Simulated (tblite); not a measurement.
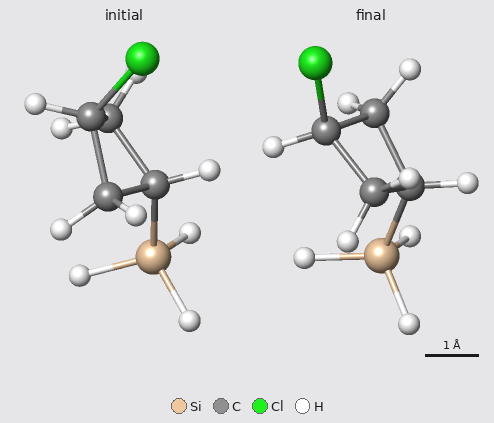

The structure of C$_{4}$H$_{9}$ClSi before (left) and after (right) a relaxation, at one scale.

Style: ball-and-stick. Shown from a free direction.

Method: tblite, GFN2-xTB geometry optimisation, gas phase. 

Describe what moved and what it gained.

The Cl atom moves most after the best rigid fit: 1.41 Å. Largest moves by element: Cl 1.41 Å, H 1.13 Å, C 0.44 Å, Si 0.36 Å. Among the contacts that change: C–C 1.568 → 1.543 Å, H–Si 1.487 → 1.463 Å, C–C 1.549 → 1.528 Å, C–Cl 1.793 → 1.779 Å. Among the angles between lasting bonds that change: C–C–H 116.5° → 112.2°, C–C–H 115.3° → 112.2°, C–C–H 112.7° → 115.7°. Among other motions, torsion angles change about C–C by about 40°, C–C by about 40°, C–C by about 40°. The energy falls by 6.41 kcal/mol in 77 geometry steps.

The GFN2-xTB geometry optimisation behind this (15 atoms in its input) took 0.81 s (wall time) on one thread of Arm Neoverse N1, with a peak memory of 0.18 GiB. The host was shared, so the time is rough.
